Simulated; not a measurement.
**Molecular dynamics, with input and output: WH₆SOF₂ (part 1 of 5)**

System: WH₆SOF₂.
Method: RKS B3LYP/def2-SVP.

It belongs to a series of runs on one base structure; here: dynamics from the highest image of the converged band. Figures and captions count atoms from 1; the log counts them from 0 in places.

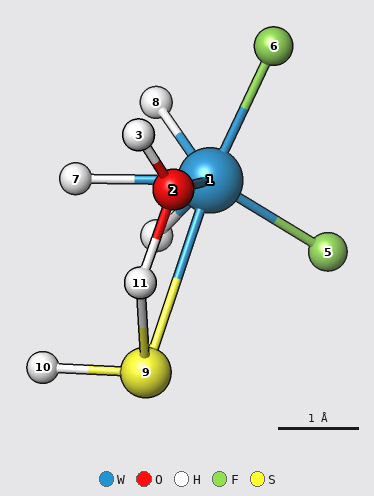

*The input geometry (ball-and-stick view, seen at a tilt; atoms are numbered from 1 in the order of the input). Sticks mark near contacts.*

Bond lengths as drawn: F–W 1.88 to 1.91 Å, H–O 0.97 to 1.25 Å, H–S 1.35 to 1.62 Å, H–W 1.67 to 1.69 Å, O–W 2.07 Å and S–W 2.65 Å.

The input:
```yaml
crystal:
  periodic: [false, false, false]
  atoms:
    - { symbol: W, position_ang: [-0.133762, 0.416866, 0.124628] }
    - { symbol: O, position_ang: [-0.246096, -0.08821, 2.128081] }
    - { symbol: H, position_ang: [-0.413909, -0.974983, 2.485364] }
    - { symbol: H, position_ang: [1.149883, 0.785624, -0.894601] }
    - { symbol: F, position_ang: [-0.621303, 2.122205, -0.507064] }
    - { symbol: F, position_ang: [-1.789132, -0.503681, -0.092415] }
    - { symbol: H, position_ang: [1.216399, -0.59439, 0.275525] }
    - { symbol: H, position_ang: [0.188061, -0.573233, -1.178955] }
    - { symbol: S, position_ang: [1.629702, 1.726759, 1.601876] }
    - { symbol: H, position_ang: [2.727698, 0.970347, 1.38419] }
    - { symbol: H, position_ang: [0.757857, 0.612896, 2.389469] }
basis:
  gaussian: { orbitals: def2-SVP }
hamiltonian:
  xc: b3lyp
md:
  timestep: 0.5
  n_steps: 200
  ensemble: nve
  temperature: 100.0
  initial_velocities: maxwell_boltzmann
  seed: 6804
```

Launch command:
```bash
dft run input.yaml --threads 4 --pin off --max-ram 5120MiB --backend cpu --events-out ev --progress --plain --runs-dir out
```

The program's output:
```
Engine: dft, aarch64-unknown-linux-gnu
Functional definition: B3LYP
  parameter a0 = 0.2
  parameter ax = 0.72
  parameter ac = 0.81
  exchange = (1 - a0 - ax)*slater_x + ax*b88_x + a0*exact_x
  correlation = (1 - ac)*vwn_rpa_c + ac*lyp_c
1274 factors; integrals over basis functions are off by at most 3.5e-4 eV
mean field evaluation 1: about -20225.5798 eV, gradient 6.6e1 eV
mean field evaluation 2: about -20185.2354 eV, gradient 1.7e2 eV
mean field evaluation 4: about -20232.9458 eV, gradient 9.8e0 eV
mean field evaluation 8: about -20233.2208 eV, gradient 7.1e-1 eV
mean field evaluation 16: about -20233.2218 eV, gradient 3.3e-4 eV
mean field -20233.22179762 eV, -743.5571864922 hartree, gradient 7.7e-5 eV, S^2 0.000000; 0 other end points of the search recorded, 0 dependent functions left out
the calculation of the forces begins
reference -20233.22211269 eV, -743.5571980707 hartree; 31, 31 occupied and 91, 91 virtual orbitals, 1274 factors
md step     0: t =     0.00 fs  T =   100.0 K  F+E_penalty+E_count = -20233.22179762 eV  E_kin = 0.116334 eV  conserved = -20233.10546362 eV  (31 SCF iters)
these checks for a lower state are left out or cut short: starts, cluster_reference, orbital_swaps, neighbouring_geometries, increment
1274 factors; integrals over basis functions are off by at most 3.7e-4 eV
mean field -20233.22082387 eV, -743.5571507074 hartree, gradient 1.8e-5 eV, S^2 0.000000; 0 other end points of the search recorded, 0 dependent functions left out
the calculation of the forces begins
reference -20233.22113909 eV, -743.5571622916 hartree; 31, 31 occupied and 91, 91 virtual orbitals, 1274 factors
md step     1: t =     0.50 fs  T =    99.2 K  F+E_penalty+E_count = -20233.22082387 eV  E_kin = 0.115363 eV  conserved = -20233.10546108 eV  (36 SCF iters)
[... from here on the SCF iterations and repeated set-up lines of each step are left out, up to the last step ...]
md step     2: t =     1.00 fs  T =    96.9 K  F+E_penalty+E_count = -20233.21814340 eV  E_kin = 0.112697 eV  conserved = -20233.10544610 eV  (36 SCF iters)
md step     3: t =     1.50 fs  T =    93.3 K  F+E_penalty+E_count = -20233.21400640 eV  E_kin = 0.108584 eV  conserved = -20233.10542227 eV  (36 SCF iters)
md step     4: t =     2.00 fs  T =    88.9 K  F+E_penalty+E_count = -20233.20880403 eV  E_kin = 0.103410 eV  conserved = -20233.10539434 eV  (36 SCF iters)
md step     5: t =     2.50 fs  T =    83.9 K  F+E_penalty+E_count = -20233.20299383 eV  E_kin = 0.097626 eV  conserved = -20233.10536734 eV  (36 SCF iters)
md step     6: t =     3.00 fs  T =    78.8 K  F+E_penalty+E_count = -20233.19702690 eV  E_kin = 0.091684 eV  conserved = -20233.10534339 eV  (36 SCF iters)
md step     7: t =     3.50 fs  T =    73.9 K  F+E_penalty+E_count = -20233.19130293 eV  E_kin = 0.085979 eV  conserved = -20233.10532384 eV  (36 SCF iters)
md step     8: t =     4.00 fs  T =    69.5 K  F+E_penalty+E_count = -20233.18615201 eV  E_kin = 0.080844 eV  conserved = -20233.10530804 eV  (36 SCF iters)
md step     9: t =     4.50 fs  T =    65.8 K  F+E_penalty+E_count = -20233.18184479 eV  E_kin = 0.076550 eV  conserved = -20233.10529476 eV  (36 SCF iters)
md step    10: t =     5.00 fs  T =    63.0 K  F+E_penalty+E_count = -20233.17861301 eV  E_kin = 0.073330 eV  conserved = -20233.10528306 eV  (36 SCF iters)
md step    11: t =     5.50 fs  T =    61.4 K  F+E_penalty+E_count = -20233.17666350 eV  E_kin = 0.071390 eV  conserved = -20233.10527356 eV  (36 SCF iters)
md step    12: t =     6.00 fs  T =    60.9 K  F+E_penalty+E_count = -20233.17617143 eV  E_kin = 0.070904 eV  conserved = -20233.10526730 eV  (35 SCF iters)
md step    13: t =     6.50 fs  T =    61.9 K  F+E_penalty+E_count = -20233.17725770 eV  E_kin = 0.071992 eV  conserved = -20233.10526598 eV  (35 SCF iters)
md step    14: t =     7.00 fs  T =    64.2 K  F+E_penalty+E_count = -20233.17996310 eV  E_kin = 0.074693 eV  conserved = -20233.10527054 eV  (35 SCF iters)
md step    15: t =     7.50 fs  T =    67.9 K  F+E_penalty+E_count = -20233.18423944 eV  E_kin = 0.078960 eV  conserved = -20233.10527948 eV  (35 SCF iters)
md step    16: t =     8.00 fs  T =    72.8 K  F+E_penalty+E_count = -20233.18997214 eV  E_kin = 0.084682 eV  conserved = -20233.10528966 eV  (35 SCF iters)
md step    17: t =     8.50 fs  T =    78.8 K  F+E_penalty+E_count = -20233.19702693 eV  E_kin = 0.091729 eV  conserved = -20233.10529790 eV  (33 SCF iters)
md step    18: t =     9.00 fs  T =    86.0 K  F+E_penalty+E_count = -20233.20529899 eV  E_kin = 0.099997 eV  conserved = -20233.10530220 eV  (35 SCF iters)
md step    19: t =     9.50 fs  T =    94.1 K  F+E_penalty+E_count = -20233.21474188 eV  E_kin = 0.109439 eV  conserved = -20233.10530305 eV  (35 SCF iters)
md step    20: t =    10.00 fs  T =   103.2 K  F+E_penalty+E_count = -20233.22536052 eV  E_kin = 0.120058 eV  conserved = -20233.10530289 eV  (34 SCF iters)
md step    21: t =    10.50 fs  T =   113.4 K  F+E_penalty+E_count = -20233.23717253 eV  E_kin = 0.131867 eV  conserved = -20233.10530504 eV  (35 SCF iters)
md step    22: t =    11.00 fs  T =   124.5 K  F+E_penalty+E_count = -20233.25015460 eV  E_kin = 0.144842 eV  conserved = -20233.10531248 eV  (35 SCF iters)
md step    23: t =    11.50 fs  T =   136.6 K  F+E_penalty+E_count = -20233.26419565 eV  E_kin = 0.158869 eV  conserved = -20233.10532655 eV  (35 SCF iters)
md step    24: t =    12.00 fs  T =   149.3 K  F+E_penalty+E_count = -20233.27907551 eV  E_kin = 0.173729 eV  conserved = -20233.10534648 eV  (35 SCF iters)
md step    25: t =    12.50 fs  T =   162.6 K  F+E_penalty+E_count = -20233.29447691 eV  E_kin = 0.189107 eV  conserved = -20233.10536972 eV  (35 SCF iters)
md step    26: t =    13.00 fs  T =   175.9 K  F+E_penalty+E_count = -20233.31002609 eV  E_kin = 0.204633 eV  conserved = -20233.10539315 eV  (35 SCF iters)
md step    27: t =    13.50 fs  T =   189.1 K  F+E_penalty+E_count = -20233.32534501 eV  E_kin = 0.219931 eV  conserved = -20233.10541388 eV  (34 SCF iters)
md step    28: t =    14.00 fs  T =   201.7 K  F+E_penalty+E_count = -20233.34009729 eV  E_kin = 0.234667 eV  conserved = -20233.10543076 eV  (34 SCF iters)
md step    29: t =    14.50 fs  T =   213.7 K  F+E_penalty+E_count = -20233.35401032 eV  E_kin = 0.248566 eV  conserved = -20233.10544389 eV  (34 SCF iters)
md step    30: t =    15.00 fs  T =   224.7 K  F+E_penalty+E_count = -20233.36687401 eV  E_kin = 0.261420 eV  conserved = -20233.10545438 eV  (34 SCF iters)
md step    31: t =    15.50 fs  T =   234.7 K  F+E_penalty+E_count = -20233.37852672 eV  E_kin = 0.273064 eV  conserved = -20233.10546262 eV  (34 SCF iters)
md step    32: t =    16.00 fs  T =   243.6 K  F+E_penalty+E_count = -20233.38885045 eV  E_kin = 0.283383 eV  conserved = -20233.10546770 eV  (34 SCF iters)
md step    33: t =    16.50 fs  T =   251.3 K  F+E_penalty+E_count = -20233.39778725 eV  E_kin = 0.292320 eV  conserved = -20233.10546712 eV  (34 SCF iters)
md step    34: t =    17.00 fs  T =   257.8 K  F+E_penalty+E_count = -20233.40537584 eV  E_kin = 0.299917 eV  conserved = -20233.10545869 eV  (34 SCF iters)
md step    35: t =    17.50 fs  T =   263.3 K  F+E_penalty+E_count = -20233.41178602 eV  E_kin = 0.306345 eV  conserved = -20233.10544151 eV  (34 SCF iters)
md step    36: t =    18.00 fs  T =   268.1 K  F+E_penalty+E_count = -20233.41732765 eV  E_kin = 0.311910 eV  conserved = -20233.10541762 eV  (34 SCF iters)
md step    37: t =    18.50 fs  T =   272.5 K  F+E_penalty+E_count = -20233.42241565 eV  E_kin = 0.317024 eV  conserved = -20233.10539162 eV  (32 SCF iters)
md step    38: t =    19.00 fs  T =   276.9 K  F+E_penalty+E_count = -20233.42749471 eV  E_kin = 0.322125 eV  conserved = -20233.10536951 eV  (34 SCF iters)
md step    39: t =    19.50 fs  T =   281.6 K  F+E_penalty+E_count = -20233.43294361 eV  E_kin = 0.327587 eV  conserved = -20233.10535660 eV  (34 SCF iters)
md step    40: t =    20.00 fs  T =   286.8 K  F+E_penalty+E_count = -20233.43898954 eV  E_kin = 0.333634 eV  conserved = -20233.10535590 eV  (34 SCF iters)
md step    41: t =    20.50 fs  T =   292.5 K  F+E_penalty+E_count = -20233.44565932 eV  E_kin = 0.340292 eV  conserved = -20233.10536703 eV  (34 SCF iters)
md step    42: t =    21.00 fs  T =   298.6 K  F+E_penalty+E_count = -20233.45278352 eV  E_kin = 0.347397 eV  conserved = -20233.10538625 eV  (34 SCF iters)
md step    43: t =    21.50 fs  T =   304.9 K  F+E_penalty+E_count = -20233.46005258 eV  E_kin = 0.354644 eV  conserved = -20233.10540813 eV  (34 SCF iters)
md step    44: t =    22.00 fs  T =   310.9 K  F+E_penalty+E_count = -20233.46710397 eV  E_kin = 0.361677 eV  conserved = -20233.10542721 eV  (34 SCF iters)
md step    45: t =    22.50 fs  T =   316.5 K  F+E_penalty+E_count = -20233.47360985 eV  E_kin = 0.368170 eV  conserved = -20233.10543965 eV  (34 SCF iters)
md step    46: t =    23.00 fs  T =   321.4 K  F+E_penalty+E_count = -20233.47933837 eV  E_kin = 0.373894 eV  conserved = -20233.10544481 eV  (34 SCF iters)
md step    47: t =    23.50 fs  T =   325.6 K  F+E_penalty+E_count = -20233.48417183 eV  E_kin = 0.378728 eV  conserved = -20233.10544425 eV  (33 SCF iters)
md step    48: t =    24.00 fs  T =   328.9 K  F+E_penalty+E_count = -20233.48808583 eV  E_kin = 0.382645 eV  conserved = -20233.10544112 eV  (34 SCF iters)
md step    49: t =    24.50 fs  T =   331.5 K  F+E_penalty+E_count = -20233.49110387 eV  E_kin = 0.385665 eV  conserved = -20233.10543861 eV  (34 SCF iters)
md step    50: t =    25.00 fs  T =   333.4 K  F+E_penalty+E_count = -20233.49325174 eV  E_kin = 0.387813 eV  conserved = -20233.10543830 eV  (33 SCF iters)
md step    51: t =    25.50 fs  T =   334.5 K  F+E_penalty+E_count = -20233.49453470 eV  E_kin = 0.389095 eV  conserved = -20233.10544015 eV  (33 SCF iters)
md step    52: t =    26.00 fs  T =   334.8 K  F+E_penalty+E_count = -20233.49494099 eV  E_kin = 0.389499 eV  conserved = -20233.10544227 eV  (33 SCF iters)
md step    53: t =    26.50 fs  T =   334.4 K  F+E_penalty+E_count = -20233.49446390 eV  E_kin = 0.389021 eV  conserved = -20233.10544327 eV  (34 SCF iters)
md step    54: t =    27.00 fs  T =   333.2 K  F+E_penalty+E_count = -20233.49312022 eV  E_kin = 0.387678 eV  conserved = -20233.10544269 eV  (35 SCF iters)
md step    55: t =    27.50 fs  T =   331.4 K  F+E_penalty+E_count = -20233.49095427 eV  E_kin = 0.385513 eV  conserved = -20233.10544095 eV  (35 SCF iters)
md step    56: t =    28.00 fs  T =   328.9 K  F+E_penalty+E_count = -20233.48802548 eV  E_kin = 0.382587 eV  conserved = -20233.10543892 eV  (32 SCF iters)
md step    57: t =    28.50 fs  T =   325.7 K  F+E_penalty+E_count = -20233.48438875 eV  E_kin = 0.378950 eV  conserved = -20233.10543827 eV  (35 SCF iters)
md step    58: t =    29.00 fs  T =   322.0 K  F+E_penalty+E_count = -20233.48007582 eV  E_kin = 0.374637 eV  conserved = -20233.10543864 eV  (35 SCF iters)
md step    59: t =    29.50 fs  T =   317.8 K  F+E_penalty+E_count = -20233.47509492 eV  E_kin = 0.369656 eV  conserved = -20233.10543895 eV  (34 SCF iters)
md step    60: t =    30.00 fs  T =   312.9 K  F+E_penalty+E_count = -20233.46944729 eV  E_kin = 0.364010 eV  conserved = -20233.10543711 eV  (36 SCF iters)
md step    61: t =    30.50 fs  T =   307.5 K  F+E_penalty+E_count = -20233.46315957 eV  E_kin = 0.357729 eV  conserved = -20233.10543086 eV  (36 SCF iters)
md step    62: t =    31.00 fs  T =   301.6 K  F+E_penalty+E_count = -20233.45631948 eV  E_kin = 0.350900 eV  conserved = -20233.10541905 eV  (36 SCF iters)
md step    63: t =    31.50 fs  T =   295.4 K  F+E_penalty+E_count = -20233.44910347 eV  E_kin = 0.343697 eV  conserved = -20233.10540669 eV  (36 SCF iters)
md step    64: t =    32.00 fs  T =   289.1 K  F+E_penalty+E_count = -20233.44175661 eV  E_kin = 0.336371 eV  conserved = -20233.10538603 eV  (36 SCF iters)
md step    65: t =    32.50 fs  T =   283.0 K  F+E_penalty+E_count = -20233.43459346 eV  E_kin = 0.329229 eV  conserved = -20233.10536481 eV  (36 SCF iters)
md step    66: t =    33.00 fs  T =   277.3 K  F+E_penalty+E_count = -20233.42793451 eV  E_kin = 0.322588 eV  conserved = -20233.10534604 eV  (36 SCF iters)
md step    67: t =    33.50 fs  T =   272.3 K  F+E_penalty+E_count = -20233.42206909 eV  E_kin = 0.316738 eV  conserved = -20233.10533095 eV  (36 SCF iters)
md step    68: t =    34.00 fs  T =   268.1 K  F+E_penalty+E_count = -20233.41723640 eV  E_kin = 0.311917 eV  conserved = -20233.10531895 eV  (36 SCF iters)
md step    69: t =    34.50 fs  T =   265.0 K  F+E_penalty+E_count = -20233.41363491 eV  E_kin = 0.308327 eV  conserved = -20233.10530817 eV  (36 SCF iters)
md step    70: t =    35.00 fs  T =   263.2 K  F+E_penalty+E_count = -20233.41145080 eV  E_kin = 0.306154 eV  conserved = -20233.10529672 eV  (36 SCF iters)
md step    71: t =    35.50 fs  T =   262.7 K  F+E_penalty+E_count = -20233.41087981 eV  E_kin = 0.305600 eV  conserved = -20233.10527967 eV  (36 SCF iters)
md step    72: t =    36.00 fs  T =   263.8 K  F+E_penalty+E_count = -20233.41214835 eV  E_kin = 0.306880 eV  conserved = -20233.10526791 eV  (36 SCF iters)
md step    73: t =    36.50 fs  T =   266.6 K  F+E_penalty+E_count = -20233.41545646 eV  E_kin = 0.310196 eV  conserved = -20233.10526019 eV  (36 SCF iters)
md step    74: t =    37.00 fs  T =   271.4 K  F+E_penalty+E_count = -20233.42094063 eV  E_kin = 0.315680 eV  conserved = -20233.10526026 eV  (32 SCF iters)
md step    75: t =    37.50 fs  T =   277.9 K  F+E_penalty+E_count = -20233.42860749 eV  E_kin = 0.323337 eV  conserved = -20233.10527082 eV  (36 SCF iters)
md step    76: t =    38.00 fs  T =   286.2 K  F+E_penalty+E_count = -20233.43828987 eV  E_kin = 0.332998 eV  conserved = -20233.10529235 eV  (36 SCF iters)
md step    77: t =    38.50 fs  T =   296.0 K  F+E_penalty+E_count = -20233.44963976 eV  E_kin = 0.344317 eV  conserved = -20233.10532233 eV  (36 SCF iters)
md step    78: t =    39.00 fs  T =   306.7 K  F+E_penalty+E_count = -20233.46216661 eV  E_kin = 0.356810 eV  conserved = -20233.10535617 eV  (36 SCF iters)
md step    79: t =    39.50 fs  T =   318.0 K  F+E_penalty+E_count = -20233.47531167 eV  E_kin = 0.369924 eV  conserved = -20233.10538816 eV  (36 SCF iters)
md step    80: t =    40.00 fs  T =   329.3 K  F+E_penalty+E_count = -20233.48853868 eV  E_kin = 0.383125 eV  conserved = -20233.10541342 eV  (36 SCF iters)
md step    81: t =    40.50 fs  T =   340.4 K  F+E_penalty+E_count = -20233.50141286 eV  E_kin = 0.395983 eV  conserved = -20233.10542960 eV  (36 SCF iters)
md step    82: t =    41.00 fs  T =   350.9 K  F+E_penalty+E_count = -20233.51364399 eV  E_kin = 0.408207 eV  conserved = -20233.10543685 eV  (36 SCF iters)
md step    83: t =    41.50 fs  T =   360.7 K  F+E_penalty+E_count = -20233.52508579 eV  E_kin = 0.419648 eV  conserved = -20233.10543785 eV  (36 SCF iters)
md step    84: t =    42.00 fs  T =   369.9 K  F+E_penalty+E_count = -20233.53569816 eV  E_kin = 0.430262 eV  conserved = -20233.10543633 eV  (36 SCF iters)
md step    85: t =    42.50 fs  T =   378.3 K  F+E_penalty+E_count = -20233.54549465 eV  E_kin = 0.440060 eV  conserved = -20233.10543488 eV  (36 SCF iters)
md step    86: t =    43.00 fs  T =   386.0 K  F+E_penalty+E_count = -20233.55450098 eV  E_kin = 0.449066 eV  conserved = -20233.10543449 eV  (36 SCF iters)
md step    87: t =    43.50 fs  T =   393.1 K  F+E_penalty+E_count = -20233.56273720 eV  E_kin = 0.457302 eV  conserved = -20233.10543477 eV  (36 SCF iters)
md step    88: t =    44.00 fs  T =   399.5 K  F+E_penalty+E_count = -20233.57022099 eV  E_kin = 0.464786 eV  conserved = -20233.10543482 eV  (36 SCF iters)
md step    89: t =    44.50 fs  T =   405.3 K  F+E_penalty+E_count = -20233.57697814 eV  E_kin = 0.471544 eV  conserved = -20233.10543431 eV  (34 SCF iters)
md step    90: t =    45.00 fs  T =   410.6 K  F+E_penalty+E_count = -20233.58304457 eV  E_kin = 0.477611 eV  conserved = -20233.10543341 eV  (35 SCF iters)
md step    91: t =    45.50 fs  T =   415.2 K  F+E_penalty+E_count = -20233.58845542 eV  E_kin = 0.483022 eV  conserved = -20233.10543338 eV  (35 SCF iters)
md step    92: t =    46.00 fs  T =   419.3 K  F+E_penalty+E_count = -20233.59322418 eV  E_kin = 0.487789 eV  conserved = -20233.10543519 eV  (32 SCF iters)
md step    93: t =    46.50 fs  T =   422.8 K  F+E_penalty+E_count = -20233.59732699 eV  E_kin = 0.491888 eV  conserved = -20233.10543854 eV  (35 SCF iters)
md step    94: t =    47.00 fs  T =   425.7 K  F+E_penalty+E_count = -20233.60070545 eV  E_kin = 0.495263 eV  conserved = -20233.10544202 eV  (36 SCF iters)
md step    95: t =    47.50 fs  T =   427.9 K  F+E_penalty+E_count = -20233.60329183 eV  E_kin = 0.497849 eV  conserved = -20233.10544262 eV  (36 SCF iters)
md step    96: t =    48.00 fs  T =   429.5 K  F+E_penalty+E_count = -20233.60505437 eV  E_kin = 0.499617 eV  conserved = -20233.10543755 eV  (36 SCF iters)
md step    97: t =    48.50 fs  T =   430.3 K  F+E_penalty+E_count = -20233.60604493 eV  E_kin = 0.500620 eV  conserved = -20233.10542534 eV  (36 SCF iters)
md step    98: t =    49.00 fs  T =   430.7 K  F+E_penalty+E_count = -20233.60642779 eV  E_kin = 0.501022 eV  conserved = -20233.10540614 eV  (36 SCF iters)
md step    99: t =    49.50 fs  T =   430.7 K  F+E_penalty+E_count = -20233.60647457 eV  E_kin = 0.501091 eV  conserved = -20233.10538334 eV  (36 SCF iters)
md step   100: t =    50.00 fs  T =   430.8 K  F+E_penalty+E_count = -20233.60651463 eV  E_kin = 0.501152 eV  conserved = -20233.10536254 eV  (37 SCF iters)
md step   101: t =    50.50 fs  T =   431.1 K  F+E_penalty+E_count = -20233.60685380 eV  E_kin = 0.501504 eV  conserved = -20233.10534973 eV  (37 SCF iters)
md step   102: t =    51.00 fs  T =   431.8 K  F+E_penalty+E_count = -20233.60768767 eV  E_kin = 0.502339 eV  conserved = -20233.10534875 eV  (36 SCF iters)
md step   103: t =    51.50 fs  T =   433.0 K  F+E_penalty+E_count = -20233.60904281 eV  E_kin = 0.503683 eV  conserved = -20233.10536012 eV  (36 SCF iters)
md step   104: t =    52.00 fs  T =   434.4 K  F+E_penalty+E_count = -20233.61076789 eV  E_kin = 0.505387 eV  conserved = -20233.10538096 eV  (36 SCF iters)
md step   105: t =    52.50 fs  T =   436.0 K  F+E_penalty+E_count = -20233.61257705 eV  E_kin = 0.507171 eV  conserved = -20233.10540649 eV  (36 SCF iters)
md step   106: t =    53.00 fs  T =   437.3 K  F+E_penalty+E_count = -20233.61412433 eV  E_kin = 0.508694 eV  conserved = -20233.10543063 eV  (36 SCF iters)
md step   107: t =    53.50 fs  T =   438.1 K  F+E_penalty+E_count = -20233.61508369 eV  E_kin = 0.509634 eV  conserved = -20233.10544996 eV  (36 SCF iters)
md step   108: t =    54.00 fs  T =   438.2 K  F+E_penalty+E_count = -20233.61520107 eV  E_kin = 0.509738 eV  conserved = -20233.10546329 eV  (36 SCF iters)
md step   109: t =    54.50 fs  T =   437.4 K  F+E_penalty+E_count = -20233.61431123 eV  E_kin = 0.508840 eV  conserved = -20233.10547147 eV  (36 SCF iters)
md step   110: t =    55.00 fs  T =   435.7 K  F+E_penalty+E_count = -20233.61232195 eV  E_kin = 0.506846 eV  conserved = -20233.10547629 eV  (31 SCF iters)
md step   111: t =    55.50 fs  T =   433.0 K  F+E_penalty+E_count = -20233.60918225 eV  E_kin = 0.503702 eV  conserved = -20233.10547982 eV  (36 SCF iters)
```

The B3LYP/def2-SVP dynamics run behind this (11 atoms in its input) needed 7.6 min of wall time on 4 threads of Arm Neoverse V2, with a peak memory of 0.31 GiB. The host was shared, so the time is rough. The program was a development build.
